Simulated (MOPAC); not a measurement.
Geometry relaxation, with input and output: C2H4FSi

The run: geometry relaxation of C2H4FSi, multiplicity 2, SMILES C=[C][SiH2]F. Method and program: MNDO, unrestricted (MOPAC 23.2.5).

The geometry comes from this level: GFN2-xTB.

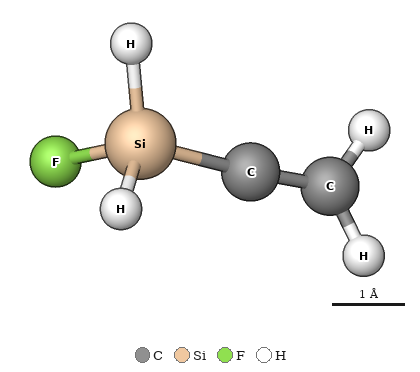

Figure 1. The structure as given in the input (ball-and-stick view, seen at a tilt).

Input file (c2h4fsi.mop):
```
CYCLES=200 DISP GNORM=0.1 MNDO AUX(PRECISION=6) THREADS=1

C=[C][SiH2]F
C -1.638870 1 0.472210 1 -0.466570 1
C -0.430860 1 0.132840 1 -0.175360 1
Si 1.273630 1 -0.271850 1 0.323460 1
F 1.237920 1 -1.788990 1 0.866940 1
H -2.314180 1 0.947970 1 0.241320 1
H -2.089530 1 0.295180 1 -1.439930 1
H 1.763040 1 0.509730 1 1.454970 1
H 2.198860 1 -0.297090 1 -0.804830 1
```

Launched with:
```bash
mopac c2h4fsi.mop
```

The program's output:
```
MOPAC v23.2.5
MNDO CALCULATION RESULTS

 *  MNDO       - The MNDO Hamiltonian to be used
 *  THREADS=1  - MULTI-THREADING NOT USED
 *  CYCLES=    - DO A MAXIMUM OF 200 STEPS
 *  GNORM      - EXIT WHEN GRADIENT NORM DROPS BELOW 0.100
 *  AUX        - OUTPUT AUXILIARY INFORMATION
 *  DISP       - PRINT DISPERSION AND HYDROGEN BOND ENERGIES
CYCLES=200 DISP GNORM=0.1 MNDO AUX(PRECISION=6) THREADS=1

 C=[C][SiH2]F
   ATOM   CHEMICAL          X               Y               Z
  NUMBER   SYMBOL      (ANGSTROMS)     (ANGSTROMS)     (ANGSTROMS)

     1       C         -1.63887000  *   0.47221000  *  -0.46657000  *
     2       C         -0.43086000  *   0.13284000  *  -0.17536000  *
     3      Si          1.27363000  *  -0.27185000  *   0.32346000  *
     4       F          1.23792000  *  -1.78899000  *   0.86694000  *
     5       H         -2.31418000  *   0.94797000  *   0.24132000  *
     6       H         -2.08953000  *   0.29518000  *  -1.43993000  *
     7       H          1.76304000  *   0.50973000  *   1.45497000  *
     8       H          2.19886000  *  -0.29709000  *  -0.80483000  *

          CARTESIAN COORDINATES

    NO.       ATOM           X           Y           Z

     1         C         -1.6389      0.4722     -0.4666
     2         C         -0.4309      0.1328     -0.1754
     3        Si          1.2736     -0.2719      0.3235
     4         F          1.2379     -1.7890      0.8669
     5         H         -2.3142      0.9480      0.2413
     6         H         -2.0895      0.2952     -1.4399
     7         H          1.7630      0.5097      1.4550
     8         H          2.1989     -0.2971     -0.8048

           Empirical Formula: C2 H4 Si F  =     8 atoms

      MOLECULAR POINT GROUP   :   Cs

          UHF CALCULATION, NO. OF ALPHA ELECTRONS =   12
                           NO. OF BETA  ELECTRONS =   11

          Geometry optimization using EF

          DIAGONAL MATRIX USED AS START HESSIAN
```

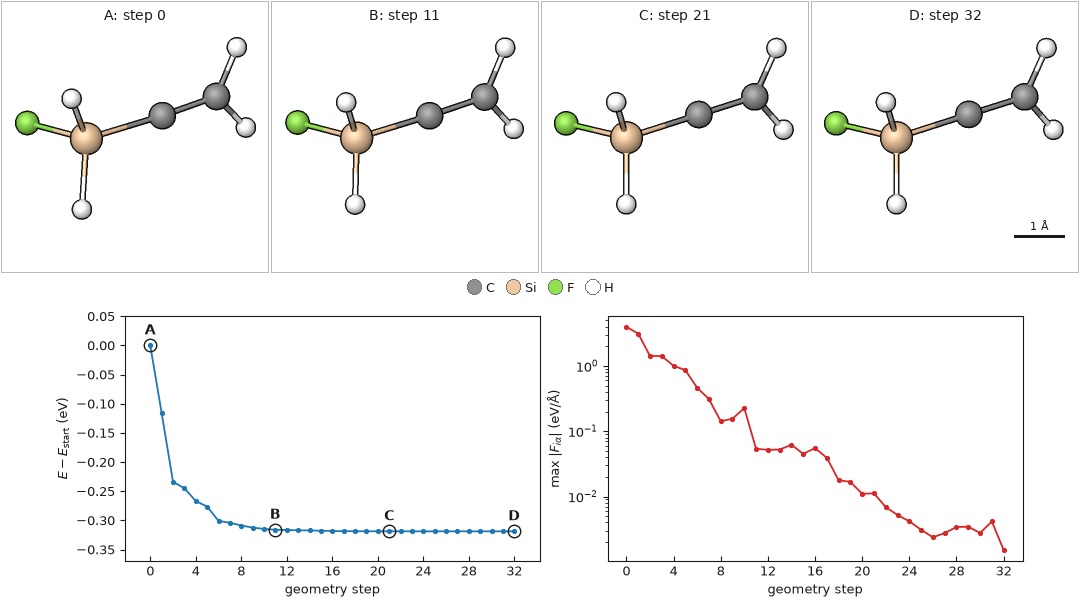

Figure 2. Frames of the relaxation (ball-and-stick view, seen at a tilt) above the curves, on which the letters mark them (steps are counted from 0).

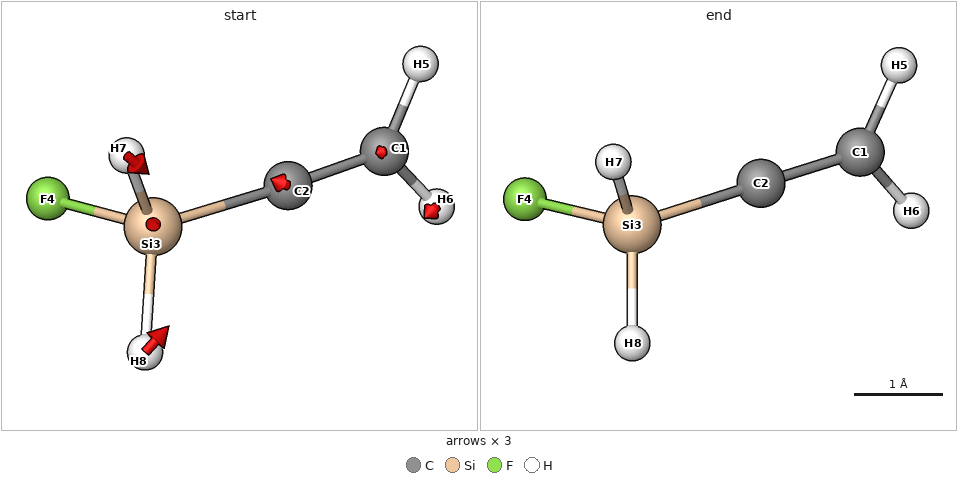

Figure 3. Before (left) and after (right) the relaxation, at one scale (ball-and-stick view, seen at a tilt). The red arrows give the displacements, magnified 3 times. The largest move after the best rigid fit is that of H8, 0.14 Å. By element the largest moves are H 0.14 Å, C 0.09 Å, Si 0.05 Å, F 0.03 Å. Among the contacts that change: C2–Si3 1.822 → 1.719 Å, Si3–H7 1.460 → 1.382 Å, C1–C2 1.288 → 1.314 Å, Si3–F4 1.612 → 1.600 Å. Among the angles that change: H7–Si3–H8 113.3° → 109.4°, F4–Si3–H7 104.5° → 107.9°, C2–Si3–F4 106.3° → 109.4°. After 32 geometry steps the energy has fallen by 0.319 eV. The largest force component goes from 4 to 0.0015 eV/Å. (Atoms are counted from 1 in the order of the input.)

```
 CYCLE:     1 TIME:   0.004 TIME LEFT:  2.00D  GRAD.:   116.073 HEAT: -54.32741
 CYCLE:     2 TIME:   0.008 TIME LEFT:  2.00D  GRAD.:   108.324 HEAT: -56.99662
 CYCLE:     3 TIME:   0.000 TIME LEFT:  2.00D  GRAD.:    50.753 HEAT: -59.71696
 CYCLE:     4 TIME:   0.004 TIME LEFT:  2.00D  GRAD.:    64.598 HEAT: -59.97796
 CYCLE:     5 TIME:   0.004 TIME LEFT:  2.00D  GRAD.:    44.129 HEAT: -60.47678
 CYCLE:     6 TIME:   0.000 TIME LEFT:  2.00D  GRAD.:    40.811 HEAT: -60.70013
 CYCLE:     7 TIME:   0.000 TIME LEFT:  2.00D  GRAD.:    16.790 HEAT: -61.26342
 CYCLE:     8 TIME:   0.004 TIME LEFT:  2.00D  GRAD.:    13.950 HEAT: -61.33903
 CYCLE:     9 TIME:   0.004 TIME LEFT:  2.00D  GRAD.:     7.274 HEAT: -61.44744
 CYCLE:    10 TIME:   0.000 TIME LEFT:  2.00D  GRAD.:     8.157 HEAT: -61.52786
 CYCLE:    11 TIME:   0.000 TIME LEFT:  2.00D  GRAD.:     9.104 HEAT: -61.58300
 CYCLE:    12 TIME:   0.004 TIME LEFT:  2.00D  GRAD.:     2.953 HEAT: -61.61616
 CYCLE:    13 TIME:   0.000 TIME LEFT:  2.00D  GRAD.:     2.051 HEAT: -61.62488
 CYCLE:    14 TIME:   0.004 TIME LEFT:  2.00D  GRAD.:     2.430 HEAT: -61.63538
 CYCLE:    15 TIME:   0.000 TIME LEFT:  2.00D  GRAD.:     2.461 HEAT: -61.64369
 CYCLE:    16 TIME:   0.004 TIME LEFT:  2.00D  GRAD.:     2.187 HEAT: -61.65310
 CYCLE:    17 TIME:   0.000 TIME LEFT:  2.00D  GRAD.:     2.190 HEAT: -61.66367
 CYCLE:    18 TIME:   0.000 TIME LEFT:  2.00D  GRAD.:     1.684 HEAT: -61.66955
 CYCLE:    19 TIME:   0.004 TIME LEFT:  2.00D  GRAD.:     1.072 HEAT: -61.67402
 CYCLE:    20 TIME:   0.000 TIME LEFT:  2.00D  GRAD.:     0.747 HEAT: -61.67539
 CYCLE:    21 TIME:   0.004 TIME LEFT:  2.00D  GRAD.:     0.553 HEAT: -61.67640
 CYCLE:    22 TIME:   0.000 TIME LEFT:  2.00D  GRAD.:     0.471 HEAT: -61.67672
 CYCLE:    23 TIME:   0.000 TIME LEFT:  2.00D  GRAD.:     0.363 HEAT: -61.67703
 CYCLE:    24 TIME:   0.004 TIME LEFT:  2.00D  GRAD.:     0.239 HEAT: -61.67717
 CYCLE:    25 TIME:   0.000 TIME LEFT:  2.00D  GRAD.:     0.225 HEAT: -61.67731
 CYCLE:    26 TIME:   0.000 TIME LEFT:  2.00D  GRAD.:     0.160 HEAT: -61.67733
 CYCLE:    27 TIME:   0.004 TIME LEFT:  2.00D  GRAD.:     0.121 HEAT: -61.67738
 CYCLE:    28 TIME:   0.000 TIME LEFT:  2.00D  GRAD.:     0.123 HEAT: -61.67742
 CYCLE:    29 TIME:   0.004 TIME LEFT:  2.00D  GRAD.:     0.123 HEAT: -61.67746
 CYCLE:    30 TIME:   0.000 TIME LEFT:  2.00D  GRAD.:     0.129 HEAT: -61.67747
 CYCLE:    31 TIME:   0.000 TIME LEFT:  2.00D  GRAD.:     0.110 HEAT: -61.67749
 CYCLE:    32 TIME:   0.004 TIME LEFT:  2.00D  GRAD.:     0.263 HEAT: -61.67742
 CYCLE:    33 TIME:   0.000 TIME LEFT:  2.00D  GRAD.:     0.081 HEAT: -61.67755

     GRADIENT =  0.08090 IS LESS THAN CUTOFF =  0.10000

 -------------------------------------------------------------------------------
 CYCLES=200 DISP GNORM=0.1 MNDO AUX(PRECISION=6) THREADS=1

 C=[C][SiH2]F

     GEOMETRY OPTIMISED USING EIGENVECTOR FOLLOWING (EF).
     SCF FIELD WAS ACHIEVED

                              MNDO CALCULATION

          FINAL HEAT OF FORMATION =        -61.67755 KCAL/MOL =    -258.05886 KJ/MOL

          TOTAL ENERGY            =     -20297.93810 KCAL/MOL = ELECTRONIC ENERGY + CORE-CORE REPULSION
          ENERGY OF ATOMS         =      20236.26055 KCAL/MOL
                              SUM =        -61.67755 KCAL/MOL
          DISPERSION ENERGY       =          0.00000 KCAL/MOL
                              SUM =        -61.67755 KCAL/MOL = FINAL HEAT OF FORMATION

          TOTAL ENERGY            =       -880.20190 EV
          ELECTRONIC ENERGY       =      -2092.08219 EV
          CORE-CORE REPULSION     =       1211.88029 EV
          COSMO AREA              =        114.85 SQUARE ANGSTROMS
          COSMO VOLUME            =        100.76 CUBIC ANGSTROMS

          GRADIENT NORM           =          0.08090          =       0.02860 PER ATOM
          IONIZATION POTENTIAL    =          9.909588 EV
          ALPHA SOMO LUMO (EV)    =         -9.910  1.131
          BETA  SOMO LUMO (EV)    =        -10.655  0.336
          NO. OF ALPHA ELECTRONS  =         12
          NO. OF BETA  ELECTRONS  =         11
          MOLECULAR WEIGHT        =         75.1375         POINT GROUP:  Cs

          MOLECULAR DIMENSIONS (Angstroms)

            Atom       Atom       Distance
            H     7    H     6     4.64823
            H     5    H     8     3.66592
            H     5    F     4     2.13459

          SCF CALCULATIONS        =         37

          WALL-CLOCK TIME         =      0.074 SECONDS
          COMPUTATION TIME        =      0.074 SECONDS

   ATOM   CHEMICAL          X               Y               Z
  NUMBER   SYMBOL      (ANGSTROMS)     (ANGSTROMS)     (ANGSTROMS)

     1       C         -1.60412797  *   0.47081477  *  -0.46477447  *
     2       C         -0.38087593  *   0.13303215  *  -0.12292078  *
     3      Si          1.22690086  *  -0.28882165  *   0.31725000  *
     4       F          1.24999527  *  -1.79199265  *   0.86409297  *
     5       H         -2.30011678  *   0.95980704  *   0.21983119  *
     6       H         -2.01608859  *   0.28725858  *  -1.45912971  *
     7       H          1.70091274  *   0.53529934  *   1.32087573  *
     8       H          2.07524754  *  -0.21979616  *  -0.77212812  *

                             CARTESIAN COORDINATES

   1    C       -1.604127974     0.470814771    -0.464774466
   2    C       -0.380875931     0.133032150    -0.122920783
   3   Si        1.226900862    -0.288821650     0.317249997
   4    F        1.249995268    -1.791992651     0.864092974
   5    H       -2.300116785     0.959807039     0.219831187
   6    H       -2.016088590     0.287258578    -1.459129708
   7    H        1.700912739     0.535299337     1.320875733
   8    H        2.075247544    -0.219796163    -0.772128121

           Empirical Formula: C2 H4 Si F  =     8 atoms

      MOLECULAR POINT GROUP   :   Cs

          ALPHA EIGENVALUES
 -43.13959 -35.13172 -22.99235 -17.51959 -15.46889 -15.36553 -15.26190 -15.04652
 -13.21260 -11.97818 -11.08758  -9.90959   1.13150   2.55142   2.63006   2.93742
   4.34333   4.52548   4.94827   6.25262

           BETA EIGENVALUES
 -43.11148 -34.50475 -22.28002 -17.27241 -15.42305 -15.22590 -15.20708 -14.77444
 -12.73934 -11.85783 -10.65467   0.33568   1.20379   2.67879   2.69270   3.54141
   4.37696   4.68015   4.86902   6.80175

              NET ATOMIC CHARGES AND DIPOLE CONTRIBUTIONS

  ATOM NO.   TYPE          CHARGE      No. of ELECS.   s-Pop       p-Pop
    1          C           0.023991        3.9760     1.21737     2.75864
    2          C          -0.573642        4.5736     1.38837     3.18527
    3         Si           1.708705        2.2913     0.91400     1.37730
    4          F          -0.520685        7.5207     1.86965     5.65103
    5          H           0.049554        0.9504     0.95045
    6          H           0.049587        0.9504     0.95041
    7          H          -0.368734        1.3687     1.36873
    8          H          -0.368775        1.3688     1.36878
 DIPOLE           X         Y         Z       TOTAL
 POINT-CHG.     0.092     1.537    -0.539     1.631
 HYBRID        -0.836     0.036    -0.163     0.853
 SUM           -0.744     1.573    -0.702     1.876

          ATOMIC ORBITAL ELECTRON POPULATIONS

     Atom    s        px        py        pz
    1  C   1.21737   0.90645   0.92882   0.92337
    2  C   1.38837   1.09753   1.06102   1.02672
    3 Si   0.91400   0.48016   0.41715   0.47999
    4  F   1.86965   1.96829   1.74615   1.93659
    5  H   0.95045
    6  H   0.95041
    7  H   1.36873
    8  H   1.36878

                    (SZ)    =    0.500000
                    (S**2)  =    0.947323

          ATOMIC ORBITAL SPIN POPULATIONS

    Atom   Total    s     px     py     pz
         Atomic
    1  C -0.5810 -0.036 -0.103 -0.350 -0.091
    2  C  1.4747  0.075  0.121  0.463  0.815
    3 Si -0.0725 -0.014 -0.048 -0.003 -0.009
    4  F -0.0001 -0.000 -0.002  0.002  0.000
    5  H  0.0801  0.080
    6  H  0.0801  0.080
    7  H  0.0096  0.010
    8  H  0.0090  0.009

 *                    *
 * JOB ENDED NORMALLY *
 *                    *

 TOTAL JOB TIME:             0.08 SECONDS

 == MOPAC DONE ==
```

Trajectory as extended XYZ (Å, eV, eV/Å), 13 of the 33 frames kept, from step=0 to step=32:
```
8
Properties=species:S:1:pos:R:3:forces:R:3 step=0 energy=-2.35586
C    -1.6389    0.4722   -0.4666   -1.2630   0.2444  -0.3286
C    -0.4309    0.1328   -0.1754    3.9805  -0.6620   1.1281
Si    1.2736   -0.2718    0.3235   -1.0070  -0.0390  -0.3034
F     1.2379   -1.7890    0.8669    0.0197   0.6086  -0.2234
H    -2.3142    0.9480    0.2413   -0.1546   0.1261   0.1490
H    -2.0895    0.2952   -1.4399   -0.1241  -0.0183  -0.2435
H     1.7630    0.5097    1.4550   -0.5198  -0.5386  -1.2788
H     2.1989   -0.2971   -0.8048   -0.9316   0.2788   1.1005
8
Properties=species:S:1:pos:R:3:forces:R:3 step=3 energy=-2.60089
C    -1.6151    0.4516   -0.4724   -0.8460   0.8430   1.2702
C    -0.3900    0.1468   -0.1500    1.4172  -0.3008   0.2779
Si    1.2461   -0.2735    0.3146   -0.6928  -0.4920   0.0326
F     1.2324   -1.7831    0.8603   -0.0988   0.1183  -0.0515
H    -2.3161    0.9482    0.2453    0.5947  -0.3980  -0.4414
H    -2.0828    0.2965   -1.4189   -0.2498  -0.2563  -0.9172
H     1.7406    0.4884    1.3426   -0.0633   0.2935   0.0873
H     2.1626   -0.2708   -0.7094   -0.0612   0.1923  -0.2579
8
Properties=species:S:1:pos:R:3:forces:R:3 step=5 energy=-2.63221
C    -1.6158    0.4606   -0.4634    0.0234   0.0376  -0.0012
C    -0.3667    0.1449   -0.1467   -0.8650   0.1918  -0.2473
Si    1.2312   -0.2857    0.3168    0.6227   0.3953  -0.1854
F     1.2332   -1.7790    0.8609   -0.0808  -0.4591   0.1465
H    -2.3120    0.9400    0.2558    0.4636  -0.2972  -0.4285
H    -2.0781    0.2821   -1.4578    0.4412   0.0860   0.6872
H     1.7344    0.5115    1.3460   -0.1985  -0.0301  -0.2022
H     2.1572   -0.2492   -0.7412   -0.4067   0.0755   0.2308
8
Properties=species:S:1:pos:R:3:forces:R:3 step=8 energy=-2.66461
C    -1.6124    0.4617   -0.4605    0.1424  -0.0367   0.0169
C    -0.3713    0.1474   -0.1496   -0.0147  -0.0248   0.0048
Si    1.2352   -0.2841    0.3142    0.0601   0.0521   0.0633
F     1.2298   -1.7863    0.8629   -0.0452  -0.0449  -0.0020
H    -2.3023    0.9305    0.2429    0.0144   0.0379   0.0737
H    -2.0640    0.2792   -1.4375    0.1020  -0.0266  -0.0317
H     1.7239    0.5203    1.3340   -0.1250   0.0058  -0.0751
H     2.1417   -0.2356   -0.7313   -0.1341   0.0372  -0.0498
8
Properties=species:S:1:pos:R:3:forces:R:3 step=11 energy=-2.67193
C    -1.6025    0.4605   -0.4586    0.0103  -0.0259   0.0145
C    -0.3662    0.1434   -0.1434   -0.0383  -0.0084  -0.0025
Si    1.2344   -0.2841    0.3149    0.0315  -0.0015   0.0101
F     1.2219   -1.7888    0.8622    0.0538   0.0509  -0.0209
H    -2.2894    0.9281    0.2497   -0.0142   0.0279  -0.0096
H    -2.0394    0.2718   -1.4410    0.0240   0.0179  -0.0074
H     1.7017    0.5394    1.3236   -0.0176  -0.0275   0.0034
H     2.1127   -0.2156   -0.7527   -0.0496  -0.0334   0.0125
8
Properties=species:S:1:pos:R:3:forces:R:3 step=13 energy=-2.67276
C    -1.6027    0.4597   -0.4584   -0.0048   0.0248  -0.0005
C    -0.3682    0.1407   -0.1411    0.0141  -0.0077   0.0184
Si    1.2348   -0.2836    0.3155   -0.0334   0.0185  -0.0315
F     1.2244   -1.7866    0.8609    0.0524  -0.0494   0.0217
H    -2.2898    0.9347    0.2449   -0.0148   0.0119   0.0011
H    -2.0356    0.2754   -1.4429    0.0079  -0.0021  -0.0224
H     1.6992    0.5356    1.3268    0.0043   0.0064   0.0093
H     2.1071   -0.2223   -0.7560   -0.0257  -0.0024   0.0039
8
Properties=species:S:1:pos:R:3:forces:R:3 step=16 energy=-2.67399
C    -1.6034    0.4671   -0.4622    0.0154   0.0059  -0.0106
C    -0.3761    0.1358   -0.1292   -0.0206   0.0017  -0.0130
Si    1.2289   -0.2860    0.3156    0.0052  -0.0551   0.0376
F     1.2428   -1.7894    0.8627    0.0072  -0.0106   0.0074
H    -2.2931    0.9521    0.2311   -0.0271   0.0048  -0.0107
H    -2.0207    0.2826   -1.4542   -0.0091   0.0080   0.0121
H     1.6911    0.5342    1.3281    0.0227   0.0124  -0.0190
H     2.0845   -0.2292   -0.7680    0.0064   0.0330  -0.0038
8
Properties=species:S:1:pos:R:3:forces:R:3 step=19 energy=-2.67450
C    -1.6042    0.4718   -0.4643   -0.0082  -0.0109   0.0003
C    -0.3800    0.1341   -0.1260    0.0034  -0.0167   0.0038
Si    1.2266   -0.2894    0.3169    0.0062   0.0069  -0.0034
F     1.2511   -1.7924    0.8645   -0.0114   0.0043  -0.0002
H    -2.2988    0.9589    0.2231    0.0018   0.0053  -0.0024
H    -2.0198    0.2869   -1.4568    0.0022   0.0063  -0.0029
H     1.6934    0.5372    1.3217    0.0116  -0.0017   0.0025
H     2.0793   -0.2226   -0.7695   -0.0055   0.0065   0.0022
8
Properties=species:S:1:pos:R:3:forces:R:3 step=21 energy=-2.67456
C    -1.6042    0.4713   -0.4641   -0.0053  -0.0009  -0.0018
C    -0.3804    0.1321   -0.1253   -0.0026  -0.0008   0.0010
Si    1.2272   -0.2892    0.3169   -0.0112   0.0068  -0.0013
F     1.2505   -1.7921    0.8644   -0.0002  -0.0009   0.0005
H    -2.2989    0.9607    0.2217    0.0080  -0.0019   0.0016
H    -2.0195    0.2888   -1.4573    0.0052  -0.0011  -0.0026
H     1.6949    0.5374    1.3214    0.0087  -0.0029   0.0011
H     2.0786   -0.2205   -0.7701   -0.0026   0.0015   0.0015
8
Properties=species:S:1:pos:R:3:forces:R:3 step=24 energy=-2.67458
C    -1.6043    0.4713   -0.4646    0.0024  -0.0001   0.0004
C    -0.3810    0.1316   -0.1248    0.0038   0.0001   0.0016
Si    1.2266   -0.2891    0.3171    0.0040   0.0022  -0.0007
F     1.2508   -1.7920    0.8645   -0.0021  -0.0016  -0.0009
H    -2.2977    0.9611    0.2219   -0.0042  -0.0001  -0.0013
H    -2.0183    0.2893   -1.4583   -0.0015   0.0000  -0.0010
H     1.6975    0.5365    1.3209    0.0013   0.0003   0.0022
H     2.0775   -0.2195   -0.7703   -0.0037  -0.0008  -0.0005
8
Properties=species:S:1:pos:R:3:forces:R:3 step=27 energy=-2.67459
C    -1.6041    0.4712   -0.4647   -0.0009   0.0013  -0.0005
C    -0.3810    0.1318   -0.1242   -0.0009   0.0017  -0.0003
Si    1.2267   -0.2890    0.3172   -0.0012  -0.0011   0.0011
F     1.2508   -1.7921    0.8644   -0.0006   0.0008  -0.0008
H    -2.2984    0.9611    0.2210   -0.0010  -0.0010   0.0002
H    -2.0180    0.2891   -1.4586    0.0027  -0.0010   0.0007
H     1.6981    0.5364    1.3212    0.0018  -0.0011  -0.0007
H     2.0762   -0.2198   -0.7713    0.0002   0.0003   0.0003
8
Properties=species:S:1:pos:R:3:forces:R:3 step=29 energy=-2.67459
C    -1.6041    0.4710   -0.4649   -0.0009   0.0008   0.0015
C    -0.3809    0.1324   -0.1237   -0.0009  -0.0003   0.0004
Si    1.2268   -0.2889    0.3174   -0.0006  -0.0002  -0.0013
F     1.2505   -1.7921    0.8642   -0.0011   0.0000  -0.0003
H    -2.2989    0.9604    0.2206   -0.0021   0.0005   0.0002
H    -2.0176    0.2883   -1.4588    0.0034  -0.0004   0.0002
H     1.6998    0.5358    1.3212   -0.0001  -0.0003  -0.0006
H     2.0751   -0.2198   -0.7719    0.0024   0.0000  -0.0002
8
Properties=species:S:1:pos:R:3:forces:R:3 step=32 energy=-2.67459
C    -1.6041    0.4708   -0.4648    0.0010  -0.0007   0.0001
C    -0.3809    0.1330   -0.1229    0.0002  -0.0003   0.0010
Si    1.2269   -0.2888    0.3172    0.0004   0.0007   0.0002
F     1.2500   -1.7920    0.8641   -0.0005  -0.0014  -0.0013
H    -2.3001    0.9598    0.2198   -0.0005  -0.0001  -0.0001
H    -2.0161    0.2873   -1.4591   -0.0004   0.0011  -0.0005
H     1.7009    0.5353    1.3209   -0.0002   0.0015   0.0005
H     2.0752   -0.2198   -0.7721    0.0000  -0.0009   0.0001
```

Key numbers:

```csv
quantity,value
outcome,converged
total energy,−32.346823 hartree
dispersion energy,0.000000 hartree
heat of formation,−61.68 kcal/mol
basis functions,20
largest force,0.002 eV/Å
⟨S²⟩,0.947
dipole moment,1.88 D
hardware,"1 thread of Arm Neoverse N1, 90 GiB of memory available, shared host"
peak memory,0.076 GiB
```

⟨S²⟩ is 0.95 against 0.75 for a pure state: the solution is spin-contaminated. MOPAC's energies along a path are heats of formation.
